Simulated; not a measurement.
# ZrTiN2: band edges up the ladder, part 2 of 4

Aim: the gap, band edges and levels at named points of ZrTiN2.

DFT PBEsol, scalar-relativistic, plane waves, PAW. Earlier steps stand in the parts before.

**3. A loose first relaxation**

input.yaml: that of step 2 with these lines changed.

```diff
@@ -34 +34,6 @@
   eigenvalues: true
+relax:
+  adjacent_minimum: "off"
+  f_tol: 0.05
+  max_steps: 80
+  cell: { stress_tol: 0.5 }
```

Run with:

```
$ dft run input.yaml --threads 4 --pin off --max-ram 10240MiB --backend cpu --events-out ev --progress --plain --runs-dir out
```

The log of the run:

```text
Warning: RAYON_NUM_THREADS=4 ignored (pool sized by the plan → 4); use --threads N
Engine: dft, aarch64-unknown-linux-gnu
Pseudopotentials: kind: paw
Pseudopotential: Ti, paw, valence charge 12, recommended cutoff 420 eV (normal), Ti.paw
Pseudopotential: Zr, paw, valence charge 12, recommended cutoff 420 eV (normal), Zr.paw
Pseudopotential: N, paw, valence charge 5, recommended cutoff 420 eV (normal), N.paw
Functional definition: PBEsol
  exchange = pbesol_x
  correlation = pbesol_c
Crystal: 16 atoms, lattice volume = 183.013 Å³
Basis set: ecut = 420 eV, 3527 PW (Γ), exchange–correlation on 90×90×90 points (8 copies of the dense FFT grid, shifted against one another)
Bands: 84, of which v1, the nominal top of the filled ones, is band 68 counted from 1 (67 counted from 0)
Symmetry: 8 space group operations
Space group: Imma (ITA 74), of the structure as read, at distance tolerance 5.7e-5 Å
k-points: 18 of 64
Non-local potential: Ti, projectors of the file, l = 0: 3, l = 1: 2, l = 2: 3, l = 3: 1
Non-local potential: Zr, projectors of the file, l = 0: 3, l = 1: 2, l = 2: 2, l = 3: 2
Non-local potential: N, projectors of the file, l = 0: 2, l = 1: 2, l = 2: 1
PAW form: soft (Blöchl's): semilocal exchange-correlation on the pseudo side does not see the compensation charge
PAW frozen core: Ti, regenerated for the run's functional, and the local potential with it (the file was generated under x = pbe(κ = 0.804, μ = 0.2195149727645171), c = pbe(β = 0.06672455060314922))
PAW frozen core: Zr, regenerated for the run's functional, and the local potential with it (the file was generated under x = pbe(κ = 0.804, μ = 0.2195149727645171), c = pbe(β = 0.06672455060314922))
PAW frozen core: N, regenerated for the run's functional, and the local potential with it (the file was generated under x = pbe(κ = 0.804, μ = 0.2195149727645171), c = pbe(β = 0.06672455060314922))
PAW one-centre angular grid: Ti, 590 points (default); XC on 64 Gauss nodes
PAW one-centre angular grid: Zr, 590 points (default); XC on 64 Gauss nodes
PAW one-centre angular grid: N, 110 points (default); XC on 64 Gauss nodes
Initial density: superposition of atomic densities (neutral atoms: chi_scale 0, normalization atom), corrected by the library's trained network
Initial wavefunctions: pseudopotential atomic-orbital guess
Functional: x = pbesol(κ = 0.804, μ = 0.12345679012345678), c = pbesol(β = 0.046)
SCF iter   1: F=—  HF=-29466.816942 eV  |F-HF|=—  |Δ(HF+E_count)|=         —  Δρ=1.31e-2  dr2=3.37e-1  ethr=1.77e-3  ⟨swp⟩=4.3  Hψ=5502  notcnv=0
preconditioner: auto → Kerker (q_TF=auto, 2.597 Å⁻¹)  [metal: Δε(μ)=0.009 eV  Ē_g=8.027 eV  σ=0.100 eV  W_gap=0.05  n_scr=58 (ndim 8)  ℏωp=23.3 eV  f_vac=0.000  D(μ)=15.05/eV (n_scr^D=168)]
SCF iter   2: F=—  HF=-29466.743641 eV  |F-HF|=—  |Δ(HF+E_count)|=   7.33e-2  Δρ=4.06e-3  dr2=3.56e-2  ethr=2.47e-4  ⟨swp⟩=2.0  Hψ=2352  notcnv=0  defer=117
SCF iter   3: F=—  HF=-29466.736139 eV  |F-HF|=—  |Δ(HF+E_count)|=   7.50e-3  Δρ=9.39e-4  dr2=1.26e-3  ethr=2.62e-5  ⟨swp⟩=2.0  Hψ=1959  notcnv=0  defer=117
SCF iter   4: F=—  HF=-29466.736030 eV  |F-HF|=—  |Δ(HF+E_count)|=   1.09e-4  Δρ=1.45e-4  dr2=3.29e-5  ethr=9.25e-7  ⟨swp⟩=2.0  Hψ=1894  notcnv=0  defer=117
SCF iter   5: F=—  HF=-29466.736198 eV  |F-HF|=—  |Δ(HF+E_count)|=   1.68e-4  Δρ=4.33e-5  dr2=3.34e-6  ethr=2.42e-8  ⟨swp⟩=2.1  Hψ=2499  notcnv=0  defer=120
SCF iter   6: F=—  HF=-29466.736197 eV  |F-HF|=—  |Δ(HF+E_count)|=   2.51e-7  Δρ=1.01e-5  dr2=2.66e-7  ethr=2.45e-9  ⟨swp⟩=2.1  Hψ=1945  notcnv=0  defer=120
SCF iter   7: F=-29466.736197 eV  HF=-29466.736197 eV  |F-HF|=1.02e-8  |Δ(HF+E_count)|=   2.81e-8  Δρ=2.37e-6  dr2=1.71e-8  ethr=7.35e-11  ⟨swp⟩=9.9  Hψ=5502  notcnv=0
SCF 1 converged in 7 iterations: F = -29466.736197 eV  dr2 = 1.71e-8
relax step   1: F+E_penalty+E_count = -29466.73619745 eV  Δ(F+E_penalty+E_count) = +0.000e0 eV  max|allowed force component| = 5.114e-1 eV/Å  Δτ_max = 0.0000 Å  P = -16.140 GPa  Ω = 183.013 Å³  (7 SCF iters, dr2 threshold 1.00e-7 eV, accepted)
Crystal: 16 atoms, lattice volume = 167.018 Å³
Basis set: ecut = 420 eV, 3275 PW (Γ), exchange–correlation on 90×90×90 points (8 copies of the dense FFT grid, shifted against one another)
Initial density: handed on by an earlier stage of this run
Initial wavefunctions: those handed on with the density
iter 1 solved again at ethr=7.70e-4 eV; its pass at ethr=3.10e-3 eV (dr2=1.05e0 eV) is discarded
SCF iter   1: F=—  HF=-29467.681901 eV  |F-HF|=—  |Δ(HF+E_count)|=         —  Δρ=2.07e-2  dr2=1.08e0  ethr=7.70e-4  ⟨swp⟩=1.1  Hψ=7258  notcnv=0
preconditioner: auto → Kerker (q_TF=auto, 2.636 Å⁻¹)  [metal: Δε(μ)=0.003 eV  Ē_g=8.725 eV  σ=0.100 eV  W_gap=0.01  n_scr=58 (ndim 8)  ℏωp=24.4 eV  f_vac=0.000  D(μ)=13.80/eV (n_scr^D=168)]
SCF iter   2: F=—  HF=-29467.554034 eV  |F-HF|=—  |Δ(HF+E_count)|=   1.28e-1  Δρ=7.87e-3  dr2=2.14e-1  ethr=7.70e-4  ⟨swp⟩=2.2  Hψ=2113  notcnv=0
SCF iter   3: F=—  HF=-29467.526615 eV  |F-HF|=—  |Δ(HF+E_count)|=   2.74e-2  Δρ=1.59e-3  dr2=9.74e-3  ethr=1.58e-4  ⟨swp⟩=2.0  Hψ=1925  notcnv=0
SCF iter   4: F=—  HF=-29467.525624 eV  |F-HF|=—  |Δ(HF+E_count)|=   9.90e-4  Δρ=4.71e-4  dr2=3.82e-4  ethr=7.16e-6  ⟨swp⟩=2.0  Hψ=1945  notcnv=0  defer=1
SCF iter   5: F=—  HF=-29467.525710 eV  |F-HF|=—  |Δ(HF+E_count)|=   8.52e-5  Δρ=1.06e-4  dr2=2.86e-5  ethr=2.81e-7  ⟨swp⟩=2.0  Hψ=1954  notcnv=0  defer=1
SCF iter   6: F=—  HF=-29467.525703 eV  |F-HF|=—  |Δ(HF+E_count)|=   6.62e-6  Δρ=3.24e-5  dr2=2.30e-6  ethr=2.10e-8  ⟨swp⟩=2.0  Hψ=2131  notcnv=0  defer=1
SCF iter   7: F=-29467.525703 eV  HF=-29467.525703 eV  |F-HF|=6.93e-8  |Δ(HF+E_count)|=   3.31e-7  Δρ=7.76e-6  dr2=1.12e-7  ethr=1.18e-9  ⟨swp⟩=9.3  Hψ=6385  notcnv=0
SCF 2 converged in 7 iterations: F = -29467.525703 eV  dr2 = 1.12e-7
relax step   2: F+E_penalty+E_count = -29467.52570257 eV  Δ(F+E_penalty+E_count) = -7.895e-1 eV  max|allowed force component| = 3.997e-1 eV/Å  Δτ_max = 0.0425 Å  P = +6.104 GPa  Ω = 167.018 Å³  energy of the carried Pulay correction = +4.306e-2 eV  (7 SCF iters, dr2 threshold 1.60e-6 eV, accepted)
Crystal: 16 atoms, lattice volume = 170.301 Å³
Basis set: ecut = 420 eV, 3363 PW (Γ), exchange–correlation on 90×90×90 points (8 copies of the dense FFT grid, shifted against one another)
iter 1 solved again at ethr=3.01e-5 eV; its pass at ethr=3.10e-3 eV (dr2=4.10e-2 eV) is discarded
SCF iter   1: F=—  HF=-29467.628381 eV  |F-HF|=—  |Δ(HF+E_count)|=         —  Δρ=4.43e-3  dr2=4.28e-2  ethr=3.01e-5  ⟨swp⟩=1.2  Hψ=6886  notcnv=0
preconditioner: auto → Kerker (q_TF=auto, 2.628 Å⁻¹)  [metal: Δε(μ)=0.003 eV  Ē_g=8.417 eV  σ=0.100 eV  W_gap=0.01  n_scr=58 (ndim 8)  ℏωp=24.1 eV  f_vac=0.000  D(μ)=14.72/eV (n_scr^D=168)]
SCF iter   2: F=—  HF=-29467.622685 eV  |F-HF|=—  |Δ(HF+E_count)|=   5.70e-3  Δρ=1.76e-3  dr2=7.82e-3  ethr=3.01e-5  ⟨swp⟩=2.1  Hψ=1693  notcnv=0
SCF iter   3: F=—  HF=-29467.621529 eV  |F-HF|=—  |Δ(HF+E_count)|=   1.16e-3  Δρ=3.98e-4  dr2=3.24e-4  ethr=5.75e-6  ⟨swp⟩=2.0  Hψ=1826  notcnv=0
SCF iter   4: F=—  HF=-29467.621663 eV  |F-HF|=—  |Δ(HF+E_count)|=   1.34e-4  Δρ=9.27e-5  dr2=9.93e-6  ethr=2.38e-7  ⟨swp⟩=2.0  Hψ=1949  notcnv=0
iter 5 did not close the SCF: its close was put off for the readings that it lacked (scf_convergence_deferred on its scf_iter line)
SCF iter   5: F=-29467.621661 eV  HF=-29467.621661 eV  |F-HF|=3.41e-7  |Δ(HF+E_count)|=   1.28e-6  Δρ=1.70e-5  dr2=6.34e-7  ethr=7.30e-9  ⟨swp⟩=2.1  Hψ=1997  notcnv=0
SCF iter   6: F=-29467.621661 eV  HF=-29467.621661 eV  |F-HF|=4.23e-8  |Δ(HF+E_count)|=   9.49e-8  Δρ=5.39e-6  dr2=6.13e-8  ethr=4.67e-10  ⟨swp⟩=4.7  Hψ=5822  notcnv=0
SCF 3 converged in 6 iterations: F = -29467.621661 eV  dr2 = 6.13e-8
relax step   3: F+E_penalty+E_count = -29467.62166121 eV  Δ(F+E_penalty+E_count) = -9.596e-2 eV  max|allowed force component| = 1.806e-1 eV/Å  Δτ_max = 0.0175 Å  P = +0.118 GPa  Ω = 170.301 Å³  energy of the carried Pulay correction = +3.390e-2 eV  (6 SCF iters, dr2 threshold 1.60e-6 eV, accepted)
[... 12 lines left out ...]
relax step   4: F+E_penalty+E_count = -29467.63508128 eV  Δ(F+E_penalty+E_count) = -1.342e-2 eV  max|allowed force component| = 1.408e-2 eV/Å  Δτ_max = 0.0207 Å  P = +0.045 GPa  Ω = 170.170 Å³  energy of the carried Pulay correction = +3.427e-2 eV  (6 SCF iters, dr2 threshold 1.60e-6 eV, accepted)
Initial wavefunctions: pseudopotential atomic-orbital guess (no wavefunctions were taken with the density)
iter 1 solved again at ethr=8.76e-8 eV; its pass at ethr=3.10e-3 eV (dr2=1.19e-4 eV) is discarded
SCF iter   1: F=—  HF=-29467.609609 eV  |F-HF|=—  |Δ(HF+E_count)|=         —  Δρ=3.29e-4  dr2=2.97e-5  ethr=8.76e-8  ⟨swp⟩=3.3  Hψ=9958  notcnv=0
preconditioner: auto → Kerker (q_TF=auto, 2.628 Å⁻¹)  [metal: Δε(μ)=0.009 eV  Ē_g=8.453 eV  σ=0.100 eV  W_gap=0.05  n_scr=58 (ndim 8)  ℏωp=24.2 eV  f_vac=0.000  D(μ)=14.43/eV (n_scr^D=168)]
SCF iter   2: F=—  HF=-29467.609622 eV  |F-HF|=—  |Δ(HF+E_count)|=   1.38e-5  Δρ=1.66e-4  dr2=5.44e-6  ethr=2.19e-8  ⟨swp⟩=2.0  Hψ=2085  notcnv=0
SCF iter   3: F=—  HF=-29467.609810 eV  |F-HF|=—  |Δ(HF+E_count)|=   1.88e-4  Δρ=2.78e-5  dr2=2.30e-7  ethr=4.00e-9  ⟨swp⟩=2.0  Hψ=2105  notcnv=0
iter 4 did not close the SCF: its close was put off for the readings that it lacked (scf_convergence_deferred on its scf_iter line)
SCF iter   4: F=-29467.609811 eV  HF=-29467.609811 eV  |F-HF|=1.31e-10  |Δ(HF+E_count)|=   2.59e-7  Δρ=9.62e-7  dr2=8.58e-10  ethr=1.69e-10  ⟨swp⟩=2.0  Hψ=1963  notcnv=0
iter 5 did not close the SCF: its close was put off for the readings that it lacked (scf_convergence_deferred on its scf_iter line)
SCF iter   5: F=-29467.609811 eV  HF=-29467.609811 eV  |F-HF|=5.09e-11  |Δ(HF+E_count)|=  3.64e-11  Δρ=2.84e-7  dr2=1.20e-10  ethr=1.00e-12  ⟨swp⟩=2.0  Hψ=2068  notcnv=0
SCF iter   6: F=-29467.609811 eV  HF=-29467.609811 eV  |F-HF|=0.00e0  |Δ(HF+E_count)|=  7.28e-12  Δρ=6.24e-8  dr2=8.41e-12  ethr=1.00e-12  ⟨swp⟩=2.6  Hψ=3474  notcnv=0
SCF 5 converged in 6 iterations: F = -29467.609811 eV  dr2 = 8.41e-12
relax step   5: F+E_penalty+E_count = -29467.60981054 eV  Δ(F+E_penalty+E_count) = +2.527e-2 eV  max|allowed force component| = 1.359e-2 eV/Å  Δτ_max = 0.0000 Å  P = -0.188 GPa  Ω = 170.170 Å³  stress off target by 3.33e-1 GPa  SCF on the basis re-selected at this cell (its energy is not comparable with the rows above)  (6 SCF iters)
basis re-selected at this cell: Δ(F+E_penalty+E_count) = +2.527e-2 eV, ΔP = -0.233 GPa vs the last step (what re-selecting the basis moved, of the pressure what is left beyond the Pulay correction that the steps carried, after the strain that the cell walked since its last selection, with what the two solves' SCF thresholds leave and, on support functions, any second-order correction that the steps lacked; it is no measure of the basis error at this ecutwfc). This SCF's stress stands 3.33e-1 GPa from its target on what of the cell is left free (relax.cell.stress_tol is 5.00e-1 GPa) and its largest allowed force component is 1.36e-2 eV/Å (relax.f_tol is 5.00e-2 eV/Å): within both
SCF converged after 6 iterations
Free energy (F): -29467.609811 eV
Harris-Foulkes:  -29467.609811 eV  (|F-HF|=0.00e0)
Internal energy: -29467.537656 eV  (E = F + TS)
E sigma→0 (E₀):  -29467.573733 eV
Entropy (-TS):   -0.072154 eV (-4.510 meV/atom)
Fermi energy:    17.481266 eV
--- Per-component energies (eV) ---
  E_band       = -438.566892
  E_kinetic    = 3499.731413
  E_local      = -5660.201288  (includes V_loc(G=0)·N_el)
  E_nonlocal   = 711.292619
  E_hartree    = 2023.215288
  E_xc         = -1526.157516
  E_vxc        = -1884.113681  (∫ρ·V_xc dr)
  E_paw        = -16663.609313  (= ΣΔE_a)
  E_vpaw       = -1151.707788  (= ΣTr[D̂ρ^β])
  E_aug_tail   = 0.001321  (compensation charges beyond the density's cutoff)
  E_ewald      = -11853.255390
  E_core_change = 1.445210  (= ΣΔE_core)
  E_smearing   = -0.072154  (= −TS)
  E_closure    = 0.000000  (closes the sum)
  Σ components = -29467.609811   (vs F -29467.609811, Δ=0.00e0)
--- Forces (eV/Å), atoms counted from 1 ---
  atom   1  Ti     0.00000000     0.00000000     0.00000000
  atom   2  Ti     0.00000000     0.00000000     0.00000000
  atom   3  Ti    -0.00000000    -0.00000000    -0.00000000
  atom   4  Zr    -0.00000000     0.00000000     0.00000000
  atom   5  Zr     0.00000000     0.00000000     0.00000000
  atom   6  Ti    -0.00000000    -0.00000000    -0.00000000
  atom   7  Zr    -0.00000000     0.00000000     0.00000000
  atom   8  Zr     0.00000000    -0.00000000     0.00000000
  atom   9  N      0.00000000     0.00000000     0.01117472
  atom  10  N      0.00000000     0.00000000     0.01117472
  atom  11  N      0.01294813     0.01294813     0.00000000
  atom  12  N     -0.01359359    -0.01359359     0.00000000
  atom  13  N      0.01359359     0.01359359     0.00000000
  atom  14  N     -0.01294813    -0.01294813     0.00000000
  atom  15  N     -0.00000000    -0.00000000    -0.01117472
  atom  16  N     -0.00000000    -0.00000000    -0.01117472
  max |Σ_I F_I| component: 3.47e-18 eV/Å
--- Stress (GPa, compression-positive) ---
       -0.201951       0.131155      -0.000000
        0.131155      -0.201951      -0.000000
       -0.000000      -0.000000      -0.159770
  P = ⅓ Tr σ = -0.1879 GPa (-1.879 kbar)
--- Band table (eV; the first three rows and the last of 18) ---
  k-point 0: bands = ["-40.0428", "-40.0277", "-39.9968", "-39.9899", "-31.6739", "-31.5751", "-31.3956", "-31.3759", "-16.6496", "-16.5922", "-16.5459", "-16.5037", "-16.4931", "-16.4378", "-16.4282", "-16.3601", "-16.3260", "-16.3101", "-16.3017", "-16.2893", "-10.6344", "-10.3600", "-10.1967", "-10.1124", "-9.9920", "-9.7378", "-9.7047", "-9.6056", "-9.4405", "-9.4071", "-9.3534", "-9.3339", "0.9089", "1.6252", "1.8148", "2.0453", "3.2789", "3.4258", "3.4260", "3.4707", "9.3410", "9.5703", "9.5934", "9.8939", "11.5743", "11.5780", "11.8883", "11.8894", "11.9182", "11.9560", "12.2457", "12.2762", "12.3903", "12.4007", "12.4305", "14.1051", "14.1363", "14.1509", "14.1860", "14.1868", "14.3313", "14.4814", "14.6473", "14.6854", "15.1831", "15.1885", "15.2255", "16.9810", "16.9850", "17.0160", "18.3769", "18.4247", "18.9691", "19.0625", "19.1007", "19.2908", "19.3200", "19.4709", "19.5872", "19.5929", "19.8423", "19.8630", "20.1246", "20.1264"]
  k-point 1: bands = ["-40.0400", "-40.0278", "-39.9994", "-39.9899", "-31.6691", "-31.5752", "-31.3964", "-31.3809", "-16.6325", "-16.5639", "-16.5311", "-16.4961", "-16.4806", "-16.4352", "-16.4279", "-16.3690", "-16.3471", "-16.3375", "-16.3063", "-16.2919", "-10.5891", "-10.2882", "-10.1562", "-10.1171", "-9.9610", "-9.7484", "-9.7249", "-9.6326", "-9.5032", "-9.5025", "-9.4171", "-9.3464", "1.2395", "1.8550", "2.0288", "2.1935", "2.9661", "3.1398", "3.1639", "3.1694", "9.7961", "10.0194", "10.1598", "10.4570", "11.7432", "11.8568", "11.8585", "11.9950", "12.0291", "12.1796", "12.2116", "12.2597", "12.3960", "12.4053", "12.4584", "13.0880", "13.1268", "13.2837", "13.7640", "13.9519", "13.9734", "14.0263", "14.3056", "14.3208", "15.4854", "15.5208", "15.5650", "17.3639", "17.3709", "17.4661", "18.5209", "18.5957", "18.7062", "19.0944", "19.1377", "19.2251", "19.3040", "19.3268", "19.3321", "19.3915", "19.4621", "20.1022", "20.4724", "20.5452"]
  k-point 2: bands = ["-40.0368", "-40.0281", "-40.0024", "-39.9899", "-31.6640", "-31.5753", "-31.3976", "-31.3857", "-16.6207", "-16.5189", "-16.5130", "-16.4604", "-16.4528", "-16.4497", "-16.4339", "-16.4062", "-16.4003", "-16.3437", "-16.3074", "-16.2932", "-10.5603", "-10.1672", "-10.1268", "-10.0669", "-9.8456", "-9.7900", "-9.7527", "-9.7501", "-9.7126", "-9.5520", "-9.4197", "-9.3503", "2.0588", "2.0693", "2.2835", "2.4601", "2.5074", "2.6399", "2.6537", "2.8653", "10.8125", "10.9490", "10.9965", "11.2542", "11.2797", "11.5186", "11.9269", "11.9493", "12.0599", "12.1219", "12.1998", "12.4600", "12.5977", "12.8007", "12.8159", "12.8961", "12.9029", "12.9551", "12.9638", "13.0179", "13.1120", "13.1402", "13.1768", "13.1891", "16.9170", "17.0095", "17.0720", "17.0821", "17.1588", "17.2056", "18.0110", "18.0143", "18.1148", "18.2316", "18.4624", "18.4628", "19.2261", "19.3646", "19.4214", "20.3155", "20.3339", "20.3801", "20.4176", "20.4473"]
  k-point 17: bands = ["-40.0316", "-40.0316", "-39.9969", "-39.9969", "-31.6211", "-31.6211", "-31.3906", "-31.3906", "-16.5439", "-16.5439", "-16.4983", "-16.4983", "-16.4308", "-16.4308", "-16.4226", "-16.4226", "-16.3693", "-16.3693", "-16.3316", "-16.3316", "-10.2557", "-10.2557", "-10.1204", "-10.1204", "-9.9143", "-9.9143", "-9.7328", "-9.7328", "-9.5993", "-9.5993", "-9.4575", "-9.4575", "2.1277", "2.1277", "2.3467", "2.3467", "2.5219", "2.5219", "2.8991", "2.8991", "10.9226", "10.9226", "11.1597", "11.1597", "11.2108", "11.2108", "11.4424", "11.4424", "12.1349", "12.1349", "12.3431", "12.3431", "12.5922", "12.5922", "12.6662", "12.6662", "12.9294", "12.9294", "13.1001", "13.1001", "13.3851", "13.3851", "13.5396", "13.5396", "16.8561", "16.8561", "16.9185", "16.9185", "18.2598", "18.2598", "18.5324", "18.5324", "18.6709", "18.6709", "18.9248", "18.9248", "19.3617", "19.3617", "19.4461", "19.4461", "19.4789", "19.4789", "19.9229", "19.9229"]
--- Relaxed structure (4 steps of the walk, 4 accepted, 1 SCFs on fresh bases) ---
  F+E_penalty+E_count = -29467.60981054 eV   max|allowed force component| = 1.359e-2 eV/Å   (the final SCF, on the basis selected at the relaxed cell)
  cell:  # Å, volume = 170.1702 Å³
    - [-4.405174198774332, 4.405174198774332, 0.0]
    - [-4.396760958406241, 0.008413240368090985, 4.401386191425545]
    - [-0.008413240368090985, 4.396760958406241, 4.401386191425545]
  atoms:
    - { symbol: Ti, position: [0.7500000000000001, 0.7500000000000001, 0.7500000000000001] }
    - { symbol: Ti, position: [0.2499999999999999, 0.7500000000000001, 0.7500000000000001] }
    - { symbol: Ti, position: [0.7499999999999999, 0.25, 0.7500000000000002] }
    - { symbol: Zr, position: [0.7499999999999999, 0.7500000000000002, 0.25] }
    - { symbol: Zr, position: [0.2499999999999999, 0.2500000000000001, 0.7500000000000001] }
    - { symbol: Ti, position: [0.2499999999999999, 0.7500000000000001, 0.2500000000000001] }
    - { symbol: Zr, position: [0.75, 0.25000000000000006, 0.25000000000000006] }
    - { symbol: Zr, position: [0.24999999999999994, 0.25000000000000006, 0.25000000000000006] }
    - { symbol: N, position: [0.0062414127621777836, -0.0062414127621777836, -0.0062414127621777836] }
    - { symbol: N, position: [0.5062414127621778, -0.0062414127621777836, -0.0062414127621777836] }
    - { symbol: N, position: [0.0, 0.5122909800462658, -0.012290980046265776] }
    - { symbol: N, position: [-5.551115123125783e-17, -0.011968666807300854, 0.5119686668073009] }
    - { symbol: N, position: [0.5, 0.5119686668073011, -0.011968666807300965] }
    - { symbol: N, position: [0.49999999999999994, -0.012290980046265665, 0.5122909800462658] }
    - { symbol: N, position: [-0.006241412762177934, 0.5062414127621779, 0.5062414127621779] }
    - { symbol: N, position: [0.49375858723782207, 0.5062414127621779, 0.5062414127621779] }
```

Run time: 52 s. Hardware: 4 threads of Arm Neoverse N1, shared host; peak memory 0.85 GiB.

Step by step:

| step | energy from step 1 (eV/cell) | largest force component (eV/Å) | pressure (GPa) | volume (Å³) |
| --- | --- | --- | --- | --- |
| 1 | 0.0000 | 0.5114 | -16.14 | 183.01 |
| 2 | -0.7895 | 0.3997 | 6.10 | 167.02 |
| 3 | -0.8855 | 0.1806 | 0.12 | 170.30 |
| 4 | -0.8989 | 0.0141 | 0.05 | 170.17 |
| 5 | -0.8736 | 0.0136 | -0.19 | 170.17 |

Step 1 is the start. Step 5 repeats the geometry before it on a plane-wave basis chosen anew for that cell, so its energy need not be comparable with the rows above.

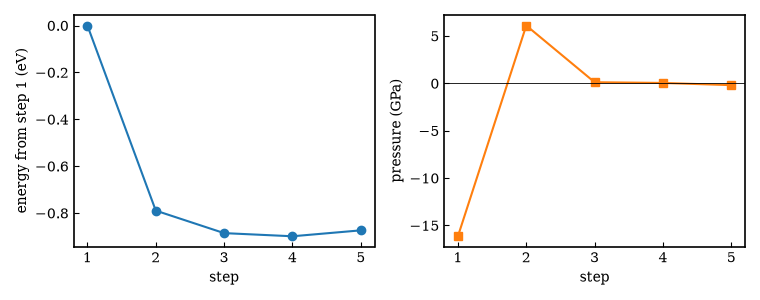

Energy and pressure along the relaxation.

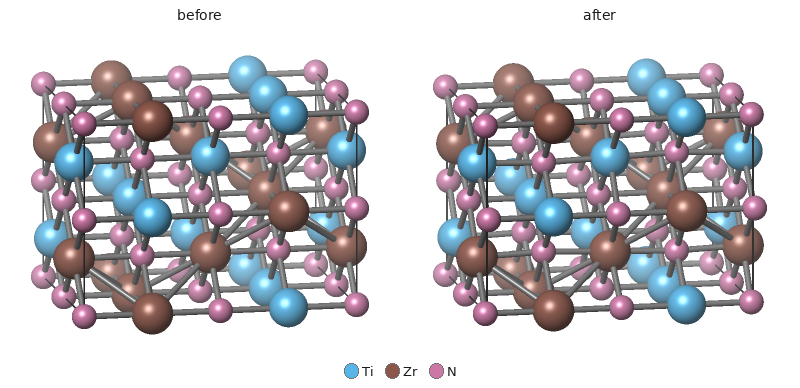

Before and after, at one scale.

Lengths and angles in the start's conventional setting:

|  | before | after | change |
| --- | --- | --- | --- |
| a (Å) | 6.373 | 6.230 | -2.2 % |
| b (Å) | 9.013 | 8.803 | -2.3 % |
| c (Å) | 6.373 | 6.206 | -2.6 % |
| volume (Å³/atom) | 11.44 | 10.64 | -7.0 % |
| shortest distance (Å) | 2.253 | 2.145 | -4.8 % |
| space group (0.01 Å) | Imma | Imma | same |

Forces and stress were held to the start's 8 operations: a distortion of lower symmetry was not tested.

[end of part 2 of 4]
